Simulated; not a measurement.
# SmHg3O: one candidate of a structure search, part 2 of 4

Aim: relax a trial structure of SmHg3O and see where it ends.

DFT PBE, scalar-relativistic, plane waves, PAW; 4f electrons in the core of a trivalent norm-conserving potential. The steps go on from the part before.

## (3) Rough relaxation on the coarse mesh

Edit input.yaml of step 2 so:

```diff
@@ -27 +27,6 @@
   eigenvalues: true
+relax:
+  adjacent_minimum: "off"
+  f_tol: 0.04
+  max_steps: 70
+  cell: { stress_tol: 0.4 }
```

Run with:

```sh
$ dft run input.yaml --threads 1 --pin off --max-ram 2560MiB --backend cpu --events-out ev --progress --plain --runs-dir out
```

What it wrote:

```text
Warning: RAYON_NUM_THREADS=1 ignored (pool sized by the plan → 1); use --threads N
Sm: read from a norm-conserving record beside PAW files; such a site has no one-centre terms, and under a hybrid no exact exchange with its core (scaled_semilocal), whatever hamiltonian.pseudopotentials.frozen_core_exchange says
Engine: dft, aarch64-unknown-linux-gnu
Pseudopotentials: kind: paw
Pseudopotential: Sm, nc, valence charge 11, recommended cutoff 680.284656 eV (normal), <dir>
Pseudopotential: Hg, paw, valence charge 20, recommended cutoff 420 eV (normal), Hg.paw
Pseudopotential: O, paw, valence charge 6, recommended cutoff 420 eV (normal), O.paw
Functional definition: PBE
  parameter kappa = 0.804
  parameter beta = 0.06672455060314922
  exchange = pbe_x(kappa = kappa, mu = beta*pi^2/3)
  correlation = pbe_c(beta = beta)
Crystal: 5 atoms, lattice volume = 122.249 Å³
Basis set: ecut = 690 eV, 5045 PW (Γ), exchange–correlation on 72×72×144 points (8 copies of the dense FFT grid, shifted against one another)
Bands: 47, of which v1, the nominal top of the filled ones, is band 39 counted from 1 (38 counted from 0)
Symmetry: 12 space group operations
Space group: P6mm (ITA 183), of the structure as read, at distance tolerance 5.0e-5 Å
k-points: 14 of 72
Non-local potential: Sm, projectors of the file, l = 0: 2, l = 1: 2, l = 2: 2, l = 3: 1
Non-local potential: Hg, projectors of the file, l = 0: 3, l = 1: 2, l = 2: 2, l = 3: 1
Non-local potential: O, projectors of the file, l = 0: 2, l = 1: 2, l = 2: 1
PAW form: soft (Blöchl's): semilocal exchange-correlation on the pseudo side does not see the compensation charge
PAW one-centre angular grid: Hg, 590 points (default); XC on 64 Gauss nodes
PAW one-centre angular grid: O, 110 points (default); XC on 64 Gauss nodes
Initial density: superposition of atomic densities (chi_scale 0.1, normalization cell, long waves 24 % of neutral atoms (reshape's long-wave potential 1.24 eV rms, cloud 2.64 Å wide))
Initial wavefunctions: pseudopotential atomic-orbital guess
Functional: x = pbe(κ = 0.804, μ = 0.2195149727645171), c = pbe(β = 0.06672455060314922)
SCF iter   1: F=—  HF=-43111.876715 eV  |F-HF|=—  |Δ(HF+E_count)|=         —  Δρ=2.82e-1  dr2=3.26e2  ethr=3.10e-3  ⟨swp⟩=11.0  Hψ=3268  notcnv=0
preconditioner: auto → LDOS  [metal: Δε(μ)=0.112 eV  Ē_g=13.266 eV  σ=0.100 eV  W_gap=0.49  n_scr=36 (ndim 8)  ℏωp=24.0 eV  f_vac=0.252  D(μ)=4.16/eV (n_scr^D=36)  β→1.0]
SCF iter   2: F=—  HF=-43142.556346 eV  |F-HF|=—  |Δ(HF+E_count)|=    3.07e1  Δρ=3.87e-1  dr2=1.70e2  ethr=3.10e-3  ⟨swp⟩=5.7  Hψ=2633  notcnv=0  defer=32
SCF iter   3: F=—  HF=-43116.953909 eV  |F-HF|=—  |Δ(HF+E_count)|=    2.56e1  Δρ=2.37e-1  dr2=1.08e2  ethr=3.10e-3  ⟨swp⟩=5.9  Hψ=2012  notcnv=0  defer=42
SCF iter   4: F=—  HF=-43093.550502 eV  |F-HF|=—  |Δ(HF+E_count)|=    2.34e1  Δρ=8.53e-2  dr2=2.85e1  ethr=3.10e-3  ⟨swp⟩=5.1  Hψ=1828  notcnv=0  defer=34
SCF iter   5: F=—  HF=-43088.169413 eV  |F-HF|=—  |Δ(HF+E_count)|=    5.38e0  Δρ=7.70e-2  dr2=1.17e1  ethr=3.10e-3  ⟨swp⟩=5.6  Hψ=1423  notcnv=0  defer=36
SCF iter   6: F=—  HF=-43088.318108 eV  |F-HF|=—  |Δ(HF+E_count)|=   1.49e-1  Δρ=5.00e-2  dr2=1.08e1  ethr=3.10e-3  ⟨swp⟩=3.7  Hψ=1267  notcnv=0  defer=34
SCF iter   7: F=—  HF=-43088.263655 eV  |F-HF|=—  |Δ(HF+E_count)|=   5.45e-2  Δρ=9.62e-2  dr2=2.66e1  ethr=3.10e-3  ⟨swp⟩=3.5  Hψ=1214  notcnv=0  defer=36  recentre
SCF iter   8: F=—  HF=-43087.252211 eV  |F-HF|=—  |Δ(HF+E_count)|=    1.01e0  Δρ=1.25e-2  dr2=3.40e-1  ethr=3.10e-3  ⟨swp⟩=2.1  Hψ=978  notcnv=0  defer=33
SCF iter   9: F=—  HF=-43087.238234 eV  |F-HF|=—  |Δ(HF+E_count)|=   1.40e-2  Δρ=1.21e-2  dr2=4.45e-1  ethr=4.42e-4  ⟨swp⟩=2.0  Hψ=1075  notcnv=0  defer=33
SCF iter  10: F=—  HF=-43087.246853 eV  |F-HF|=—  |Δ(HF+E_count)|=   8.62e-3  Δρ=1.44e-2  dr2=6.86e-1  ethr=4.42e-4  ⟨swp⟩=1.8  Hψ=753  notcnv=0  defer=33
SCF iter  11: F=—  HF=-43087.224412 eV  |F-HF|=—  |Δ(HF+E_count)|=   2.24e-2  Δρ=2.96e-3  dr2=3.18e-2  ethr=4.42e-4  ⟨swp⟩=1.4  Hψ=775  notcnv=0  defer=33
SCF iter  12: F=—  HF=-43087.224129 eV  |F-HF|=—  |Δ(HF+E_count)|=   2.84e-4  Δρ=3.01e-3  dr2=2.89e-2  ethr=4.13e-5  ⟨swp⟩=1.9  Hψ=687  notcnv=0  defer=33
SCF iter  13: F=—  HF=-43087.223307 eV  |F-HF|=—  |Δ(HF+E_count)|=   8.22e-4  Δρ=3.34e-4  dr2=3.66e-4  ethr=3.75e-5  ⟨swp⟩=1.5  Hψ=632  notcnv=0  defer=33
SCF iter  14: F=—  HF=-43087.223267 eV  |F-HF|=—  |Δ(HF+E_count)|=   3.98e-5  Δρ=1.22e-4  dr2=4.16e-5  ethr=4.75e-7  ⟨swp⟩=2.0  Hψ=932  notcnv=0  defer=33
SCF iter  15: F=—  HF=-43087.223498 eV  |F-HF|=—  |Δ(HF+E_count)|=   2.31e-4  Δρ=2.87e-5  dr2=1.63e-6  ethr=5.40e-8  ⟨swp⟩=1.9  Hψ=785  notcnv=0  defer=33
SCF iter  16: F=-43087.223498 eV  HF=-43087.223498 eV  |F-HF|=7.66e-9  |Δ(HF+E_count)|=   1.40e-8  Δρ=6.47e-6  dr2=3.35e-8  ethr=1.30e-10  ⟨swp⟩=15.0  Hψ=4425  notcnv=0
SCF 1 converged in 16 iterations: F = -43087.223498 eV  dr2 = 3.35e-8
relax step   1: F+E_penalty+E_count = -43087.22349782 eV  Δ(F+E_penalty+E_count) = +0.000e0 eV  max|allowed force component| = 1.144e1 eV/Å  Δτ_max = 0.0000 Å  P = +44.894 GPa  Ω = 122.249 Å³  (16 SCF iters, dr2 threshold 1.00e-7 eV, accepted)
Crystal: 5 atoms, lattice volume = 131.279 Å³
Basis set: ecut = 690 eV, 5345 PW (Γ), exchange–correlation on 72×72×144 points (8 copies of the dense FFT grid, shifted against one another)
Initial density: handed on by an earlier stage of this run
Initial wavefunctions: those handed on with the density
SCF iter   1: F=—  HF=-43092.918759 eV  |F-HF|=—  |Δ(HF+E_count)|=         —  Δρ=4.45e-2  dr2=6.69e0  ethr=3.10e-3  ⟨swp⟩=8.4  Hψ=2780  notcnv=0
preconditioner: auto → LDOS  [metal: Δε(μ)=0.073 eV  Ē_g=12.250 eV  σ=0.100 eV  W_gap=0.37  n_scr=36 (ndim 8)  ℏωp=23.1 eV  f_vac=0.273  D(μ)=1.93/eV (n_scr^D=4)  β→1.0]
SCF iter   2: F=—  HF=-43092.614737 eV  |F-HF|=—  |Δ(HF+E_count)|=   3.04e-1  Δρ=6.31e-2  dr2=1.17e1  ethr=3.10e-3  ⟨swp⟩=3.0  Hψ=1193  notcnv=0  defer=33
SCF iter   3: F=—  HF=-43092.265389 eV  |F-HF|=—  |Δ(HF+E_count)|=   3.49e-1  Δρ=1.31e-2  dr2=5.93e-1  ethr=3.10e-3  ⟨swp⟩=2.1  Hψ=1003  notcnv=0  defer=31
SCF iter   4: F=—  HF=-43092.231819 eV  |F-HF|=—  |Δ(HF+E_count)|=   3.36e-2  Δρ=7.05e-3  dr2=1.95e-1  ethr=7.71e-4  ⟨swp⟩=1.8  Hψ=717  notcnv=0  defer=31
SCF iter   5: F=—  HF=-43092.217471 eV  |F-HF|=—  |Δ(HF+E_count)|=   1.43e-2  Δρ=2.16e-3  dr2=1.89e-2  ethr=2.53e-4  ⟨swp⟩=1.6  Hψ=710  notcnv=0  defer=31
SCF iter   6: F=—  HF=-43092.215956 eV  |F-HF|=—  |Δ(HF+E_count)|=   1.51e-3  Δρ=3.10e-4  dr2=1.51e-4  ethr=2.46e-5  ⟨swp⟩=2.0  Hψ=738  notcnv=0  defer=31
SCF iter   7: F=—  HF=-43092.216160 eV  |F-HF|=—  |Δ(HF+E_count)|=   2.05e-4  Δρ=1.56e-4  dr2=4.12e-5  ethr=1.97e-7  ⟨swp⟩=3.0  Hψ=1094  notcnv=0  defer=31
SCF iter   8: F=—  HF=-43092.216157 eV  |F-HF|=—  |Δ(HF+E_count)|=   2.97e-6  Δρ=3.29e-5  dr2=1.88e-6  ethr=5.35e-8  ⟨swp⟩=2.0  Hψ=893  notcnv=0  defer=31
SCF iter   9: F=—  HF=-43092.216158 eV  |F-HF|=—  |Δ(HF+E_count)|=   3.75e-7  Δρ=2.39e-5  dr2=2.39e-6  ethr=6.49e-10  ⟨swp⟩=13.9  Hψ=3378  notcnv=0
SCF iter  10: F=-43092.216158 eV  HF=-43092.216158 eV  |F-HF|=7.52e-8  |Δ(HF+E_count)|=   1.28e-7  Δρ=5.32e-6  dr2=9.29e-8  ethr=6.49e-10  ⟨swp⟩=3.6  Hψ=2263  notcnv=0
SCF 2 converged in 10 iterations: F = -43092.216158 eV  dr2 = 9.29e-8
relax step   2: F+E_penalty+E_count = -43092.21615754 eV  Δ(F+E_penalty+E_count) = -4.993e0 eV  max|allowed force component| = 7.193e0 eV/Å  Δτ_max = 0.1929 Å  P = +21.549 GPa  Ω = 131.279 Å³  energy of the carried Pulay correction = -1.143e-4 eV  (10 SCF iters, dr2 threshold 5.00e-7 eV, accepted)
Crystal: 5 atoms, lattice volume = 134.862 Å³
Basis set: ecut = 690 eV, 5579 PW (Γ), exchange–correlation on 72×72×144 points (8 copies of the dense FFT grid, shifted against one another)
SCF iter   1: F=—  HF=-43095.485310 eV  |F-HF|=—  |Δ(HF+E_count)|=         —  Δρ=2.89e-2  dr2=2.41e0  ethr=3.10e-3  ⟨swp⟩=8.2  Hψ=2595  notcnv=0
preconditioner: auto → LDOS  [metal: Δε(μ)=0.099 eV  Ē_g=11.979 eV  σ=0.100 eV  W_gap=0.49  n_scr=36 (ndim 8)  ℏωp=22.8 eV  f_vac=0.253  D(μ)=1.85/eV (n_scr^D=4)  β→1.0]
SCF iter   2: F=—  HF=-43095.306902 eV  |F-HF|=—  |Δ(HF+E_count)|=   1.78e-1  Δρ=2.61e-2  dr2=1.36e0  ethr=3.10e-3  ⟨swp⟩=2.2  Hψ=1173  notcnv=0  defer=35
SCF iter   3: F=—  HF=-43095.194025 eV  |F-HF|=—  |Δ(HF+E_count)|=   1.13e-1  Δρ=5.97e-3  dr2=1.12e-1  ethr=1.76e-3  ⟨swp⟩=2.1  Hψ=1175  notcnv=0  defer=35
SCF iter   4: F=—  HF=-43095.181969 eV  |F-HF|=—  |Δ(HF+E_count)|=   1.21e-2  Δρ=6.19e-4  dr2=6.88e-4  ethr=1.45e-4  ⟨swp⟩=2.9  Hψ=933  notcnv=0  defer=35
SCF iter   5: F=—  HF=-43095.181929 eV  |F-HF|=—  |Δ(HF+E_count)|=   3.93e-5  Δρ=3.65e-4  dr2=2.19e-4  ethr=8.94e-7  ⟨swp⟩=2.3  Hψ=1100  notcnv=0  defer=35
SCF iter   6: F=—  HF=-43095.182103 eV  |F-HF|=—  |Δ(HF+E_count)|=   1.74e-4  Δρ=1.03e-4  dr2=1.45e-5  ethr=2.85e-7  ⟨swp⟩=2.0  Hψ=906  notcnv=0  defer=35
SCF iter   7: F=—  HF=-43095.182103 eV  |F-HF|=—  |Δ(HF+E_count)|=   1.35e-8  Δρ=2.56e-5  dr2=1.45e-6  ethr=1.88e-8  ⟨swp⟩=2.0  Hψ=955  notcnv=0  defer=35
SCF iter   8: F=-43095.182103 eV  HF=-43095.182104 eV  |F-HF|=3.17e-7  |Δ(HF+E_count)|=   1.57e-7  Δρ=1.22e-5  dr2=4.15e-7  ethr=6.49e-10  ⟨swp⟩=12.7  Hψ=3224  notcnv=0
SCF 3 converged in 8 iterations: F = -43095.182103 eV  dr2 = 4.15e-7
relax step   3: F+E_penalty+E_count = -43095.18210326 eV  Δ(F+E_penalty+E_count) = -2.966e0 eV  max|allowed force component| = 5.630e0 eV/Å  Δτ_max = 0.1947 Å  P = +12.038 GPa  Ω = 134.862 Å³  energy of the carried Pulay correction = -1.575e-4 eV  (8 SCF iters, dr2 threshold 5.00e-7 eV, accepted)
[... from here on, the SCF cycles and remarks between the steps are left out ...]
relax step   4: F+E_penalty+E_count = -43097.03635493 eV  Δ(F+E_penalty+E_count) = -1.854e0 eV  max|allowed force component| = 1.557e0 eV/Å  Δτ_max = 0.1947 Å  P = +10.291 GPa  Ω = 136.894 Å³  energy of the carried Pulay correction = -1.814e-4 eV  (8 SCF iters, dr2 threshold 5.00e-7 eV, accepted)
relax step   5: F+E_penalty+E_count = -43097.90594050 eV  Δ(F+E_penalty+E_count) = -8.696e-1 eV  max|allowed force component| = 1.360e0 eV/Å  Δτ_max = 0.0585 Å  P = +5.650 GPa  Ω = 145.530 Å³  energy of the carried Pulay correction = -2.792e-4 eV  (8 SCF iters, dr2 threshold 5.00e-7 eV, accepted)
relax step   6: F+E_penalty+E_count = -43098.37223219 eV  Δ(F+E_penalty+E_count) = -4.663e-1 eV  max|allowed force component| = 1.128e0 eV/Å  Δτ_max = 0.0420 Å  P = +1.826 GPa  Ω = 155.141 Å³  energy of the carried Pulay correction = -3.809e-4 eV  (8 SCF iters, dr2 threshold 5.00e-7 eV, accepted)
relax step   7: F+E_penalty+E_count = -43098.56759925 eV  Δ(F+E_penalty+E_count) = -1.954e-1 eV  max|allowed force component| = 6.946e-1 eV/Å  Δτ_max = 0.0789 Å  P = +0.635 GPa  Ω = 161.414 Å³  energy of the carried Pulay correction = -4.436e-4 eV  (7 SCF iters, dr2 threshold 5.00e-7 eV, accepted)
relax step   8: F+E_penalty+E_count = -43098.59486536 eV  Δ(F+E_penalty+E_count) = -2.727e-2 eV  max|allowed force component| = 7.439e-2 eV/Å  Δτ_max = 0.0998 Å  P = -0.022 GPa  Ω = 164.974 Å³  energy of the carried Pulay correction = -4.780e-4 eV  (7 SCF iters, dr2 threshold 5.00e-7 eV, accepted)
relax step   9: F+E_penalty+E_count = -43098.59701862 eV  Δ(F+E_penalty+E_count) = -2.153e-3 eV  max|allowed force component| = 2.862e-2 eV/Å  Δτ_max = 0.0215 Å  P = -0.043 GPa  Ω = 165.334 Å³  energy of the carried Pulay correction = -4.815e-4 eV  (6 SCF iters, dr2 threshold 5.00e-7 eV, accepted)
relax step  10: F+E_penalty+E_count = -43098.66197342 eV  Δ(F+E_penalty+E_count) = -6.495e-2 eV  max|allowed force component| = 3.237e-2 eV/Å  Δτ_max = 0.0000 Å  P = +0.410 GPa  Ω = 165.334 Å³  stress off target by 4.86e-1 GPa  SCF on the basis re-selected at this cell (its energy is not comparable with the rows above)  (6 SCF iters)
relax step  11: F+E_penalty+E_count = -43098.66800623 eV  Δ(F+E_penalty+E_count) = -6.033e-3 eV  max|allowed force component| = 4.614e-2 eV/Å  Δτ_max = 0.0270 Å  P = +0.119 GPa  Ω = 168.061 Å³  energy of the carried Pulay correction = -2.005e-5 eV  (6 SCF iters, dr2 threshold 5.00e-7 eV, accepted)
relax step  12: F+E_penalty+E_count = -43098.66885165 eV  Δ(F+E_penalty+E_count) = -8.454e-4 eV  max|allowed force component| = 9.802e-3 eV/Å  Δτ_max = 0.0119 Å  P = +0.023 GPa  Ω = 169.397 Å³  energy of the carried Pulay correction = -3.247e-5 eV  (6 SCF iters, dr2 threshold 1.33e-7 eV, accepted)
iter 1 solved again at ethr=5.79e-8 eV; its pass at ethr=3.10e-3 eV (dr2=4.46e-5 eV) is discarded
SCF iter   1: F=—  HF=-43098.668548 eV  |F-HF|=—  |Δ(HF+E_count)|=         —  Δρ=3.68e-5  dr2=7.28e-8  ethr=5.79e-8  ⟨swp⟩=4.9  Hψ=4790  notcnv=0
preconditioner: auto → LDOS  [metal: Δε(μ)=0.067 eV  Ē_g=11.035 eV  σ=0.100 eV  W_gap=0.36  n_scr=34 (ndim 8)  ℏωp=20.4 eV  f_vac=0.290  D(μ)=2.32/eV (n_scr^D=8)  β→1.0]
SCF iter   2: F=—  HF=-43098.668889 eV  |F-HF|=—  |Δ(HF+E_count)|=   3.42e-4  Δρ=2.92e-6  dr2=1.39e-8  ethr=9.46e-11  ⟨swp⟩=3.1  Hψ=1522  notcnv=0
SCF iter   3: F=—  HF=-43098.668889 eV  |F-HF|=—  |Δ(HF+E_count)|=   3.57e-8  Δρ=1.99e-6  dr2=7.72e-9  ethr=4.16e-12  ⟨swp⟩=9.2  Hψ=3204  notcnv=0
SCF iter   4: F=-43098.668889 eV  HF=-43098.668889 eV  |F-HF|=8.88e-8  |Δ(HF+E_count)|=   9.05e-8  Δρ=7.60e-7  dr2=5.10e-10  ethr=4.16e-12  ⟨swp⟩=3.1  Hψ=2699  notcnv=0
SCF 13 converged in 4 iterations: F = -43098.668889 eV  dr2 = 5.10e-10
relax step  13: F+E_penalty+E_count = -43098.66888938 eV  Δ(F+E_penalty+E_count) = -3.773e-5 eV  max|allowed force component| = 9.911e-3 eV/Å  Δτ_max = 0.0000 Å  P = +0.023 GPa  Ω = 169.397 Å³  stress off target by 2.58e-2 GPa  SCF on the basis re-selected at this cell (its energy is not comparable with the rows above)  (4 SCF iters)
basis re-selected at this cell: Δ(F+E_penalty+E_count) = -3.773e-5 eV, ΔP = +0.000 GPa vs the last step (what re-selecting the basis moved, of the pressure what is left beyond the Pulay correction that the steps carried, after the strain that the cell walked since its last selection, with what the two solves' SCF thresholds leave and, on support functions, any second-order correction that the steps lacked; it is no measure of the basis error at this ecutwfc). This SCF's stress stands 2.58e-2 GPa from its target on what of the cell is left free (relax.cell.stress_tol is 4.00e-1 GPa) and its largest allowed force component is 9.91e-3 eV/Å (relax.f_tol is 4.00e-2 eV/Å): within both
SCF converged after 4 iterations
Free energy (F): -43098.668889 eV
Harris-Foulkes:  -43098.668889 eV  (|F-HF|=8.88e-8)
Internal energy: -43098.657288 eV  (E = F + TS)
E sigma→0 (E₀):  -43098.663089 eV
Entropy (-TS):   -0.011601 eV (-2.320 meV/atom)
Fermi energy:    7.253853 eV
--- Per-component energies (eV) ---
  E_band       = -1765.212126
  E_kinetic    = 2245.115127
  E_local      = -13976.862735  (includes V_loc(G=0)·N_el)
  E_nonlocal   = 296.458192
  E_hartree    = 6049.054515
  E_xc         = -1006.784777
  E_vxc        = -1067.602415  (∫ρ·V_xc dr)
  E_paw        = -29990.688256  (= ΣΔE_a)
  E_vpaw       = -1360.428024  (= ΣTr[D̂ρ^β])
  E_aug_tail   = 0.000595  (compensation charges beyond the density's cutoff)
  E_ewald      = -6714.949949
  E_smearing   = -0.011601  (= −TS)
  E_closure    = -0.000000  (closes the sum)
  Σ components = -43098.668889   (vs F -43098.668889, Δ=0.00e0)
--- Forces (eV/Å), atoms counted from 1 ---
  atom   1  Sm    -0.00000000    -0.00000000    -0.00990981
  atom   2  Hg     0.00000000     0.00000000     0.00444157
  atom   3  Hg     0.00000000    -0.00000000    -0.00056280
  atom   4  Hg     0.00000000     0.00000000    -0.00056280
  atom   5  O      0.00000000     0.00000000     0.00659874
  max |Σ_I F_I| component: 4.91e-6 eV/Å
--- Stress (GPa, compression-positive) ---
        0.025790       0.000000       0.000000
        0.000000       0.025790       0.000000
        0.000000       0.000000       0.018541
  P = ⅓ Tr σ = 0.0234 GPa (0.234 kbar)
--- Band table (eV; the first three rows and the last of 14) ---
  k-point 0: bands = ["-108.1519", "-108.1496", "-107.1414", "-56.6005", "-56.6005", "-56.5774", "-56.5711", "-56.5633", "-56.5633", "-55.6044", "-55.6044", "-55.5665", "-33.9600", "-14.2120", "-13.4930", "-13.4930", "-8.8509", "-0.9591", "-0.3644", "-0.3644", "-0.2831", "-0.2831", "-0.1450", "-0.1450", "0.3038", "0.3038", "0.4095", "0.4207", "0.8833", "1.0128", "1.0128", "1.0744", "1.0744", "3.4235", "4.8127", "4.8855", "4.8855", "7.3835", "7.4599", "7.4599", "8.5394", "9.6716", "9.6716", "11.1172", "12.4348", "12.4348", "12.8498"]
  k-point 1: bands = ["-108.1519", "-108.1496", "-107.1414", "-56.6005", "-56.6005", "-56.5774", "-56.5711", "-56.5633", "-56.5633", "-55.6044", "-55.6044", "-55.5665", "-33.9600", "-14.2232", "-13.4931", "-13.4931", "-8.7905", "-1.0241", "-0.3650", "-0.3650", "-0.2831", "-0.2831", "-0.1324", "-0.1324", "0.3008", "0.3008", "0.4099", "0.4518", "0.5029", "1.0138", "1.0138", "1.0760", "1.0760", "3.1214", "4.7973", "4.7973", "6.1116", "7.3907", "7.4634", "7.4634", "8.8738", "10.1570", "10.1570", "10.7375", "12.1568", "12.1568", "12.3528"]
  k-point 2: bands = ["-108.1518", "-108.1498", "-107.1414", "-56.6011", "-56.5985", "-56.5770", "-56.5715", "-56.5652", "-56.5627", "-55.6044", "-55.6044", "-55.5665", "-33.9599", "-14.2111", "-13.4982", "-13.4939", "-8.8495", "-0.9065", "-0.4823", "-0.4708", "-0.3641", "-0.3242", "0.0963", "0.1058", "0.2401", "0.3144", "0.4063", "0.5422", "0.8911", "0.9865", "1.0005", "1.0639", "1.0815", "3.4932", "4.8452", "4.8767", "4.9822", "5.6364", "7.3341", "8.1159", "9.2800", "9.5659", "9.7446", "10.9075", "11.9971", "12.4508", "12.8639"]
  k-point 13: bands = ["-108.1508", "-108.1508", "-107.1414", "-56.6037", "-56.5819", "-56.5819", "-56.5742", "-56.5742", "-56.5600", "-55.6044", "-55.6044", "-55.5665", "-33.9595", "-14.2191", "-13.5064", "-13.5064", "-8.7857", "-0.9435", "-0.6149", "-0.6149", "-0.4776", "-0.0333", "-0.0333", "0.2434", "0.2434", "0.4430", "0.4545", "0.8315", "0.8315", "0.8848", "1.0491", "1.0491", "2.7345", "2.7345", "2.9261", "4.7778", "4.7778", "5.5789", "8.1293", "8.1293", "8.3473", "10.2324", "10.2324", "11.0785", "11.3042", "11.3042", "12.6118"]
--- Relaxed structure (11 steps of the walk, 11 accepted, 2 SCFs on fresh bases) ---
  F+E_penalty+E_count = -43098.66888938 eV   max|allowed force component| = 9.911e-3 eV/Å   (the final SCF, on the basis selected at the relaxed cell)
  cell:  # Å, volume = 169.3969 Å³
    - [5.147128806942171, 0.0, 8.012603518511711e-35]
    - [-2.5735644034710856, 4.457544303362611, -7.475860857997715e-35]
    - [1.606029548551676e-34, -8.03014774275838e-35, 7.383201898613041]
  atoms:
    - { symbol: Sm, position: [-1.5394694975387464e-34, 5.878792687464877e-35, 0.10614290396567529] }
    - { symbol: Hg, position: [2.3391953010643324e-34, -2.138354744715278e-34, 0.5415142297242128] }
    - { symbol: Hg, position: [0.3333333333333333, 0.6666666666666666, 0.292478902300543] }
    - { symbol: Hg, position: [0.6666666666666666, 0.3333333333333333, 0.292478902300543] }
    - { symbol: O, position: [-1.0758128247130072e-34, 3.298406584188309e-35, 0.8377191017090262] }
```

It took 3.8 min on 1 thread of Arm Neoverse V2, shared host; peak memory 0.53 GiB.

Relaxation path:

```csv
step,energy from step 1 (eV/cell),largest force component (eV/Å),pressure (GPa),volume (Å³)
1,0.0000,11.4412,44.89,122.25
2,-4.9927,7.1925,21.55,131.28
3,-7.9586,5.6303,12.04,134.86
4,-9.8129,1.5568,10.29,136.89
5,-10.6824,1.3600,5.65,145.53
6,-11.1487,1.1281,1.83,155.14
7,-11.3441,0.6946,0.64,161.41
8,-11.3714,0.0744,-0.02,164.97
9,-11.3735,0.0286,-0.04,165.33
10,-11.4385,0.0324,0.41,165.33
11,-11.4445,0.0461,0.12,168.06
12,-11.4454,0.0098,0.02,169.40
13,-11.4454,0.0099,0.02,169.40
```

Step 1 is the start. Steps 10, 13 each repeat the geometry before them on a plane-wave basis chosen anew, so the energy can jump there without any move.

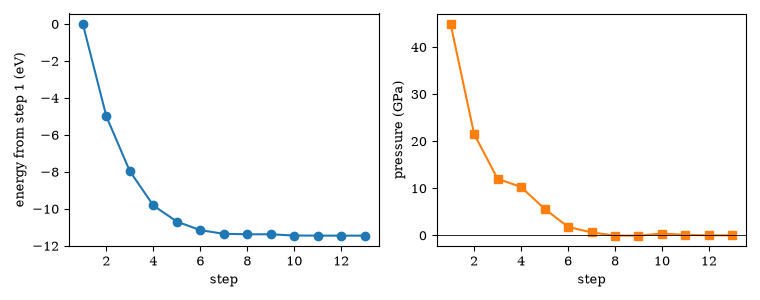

Energy and pressure along the relaxation.

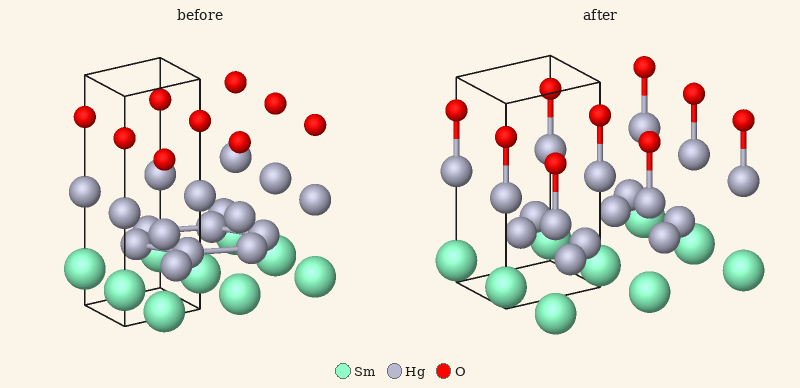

Before and after, at one scale.

|  | before | after | change |
| --- | --- | --- | --- |
| a (Å) | 4.130 | 5.147 | +24.6 % |
| b (Å) | 4.130 | 5.147 | +24.6 % |
| c (Å) | 8.277 | 7.383 | -10.8 % |
| volume (Å³/atom) | 24.45 | 33.88 | +38.6 % |
| shortest distance (Å) | 2.384 | 1.982 | -16.9 % |
| space group (0.01 Å) | P6mm | P6mm | same |

The run keeps the 12 symmetry operations of the start, so it could not have lowered the symmetry.

(Part 2 of 4 ends here.)
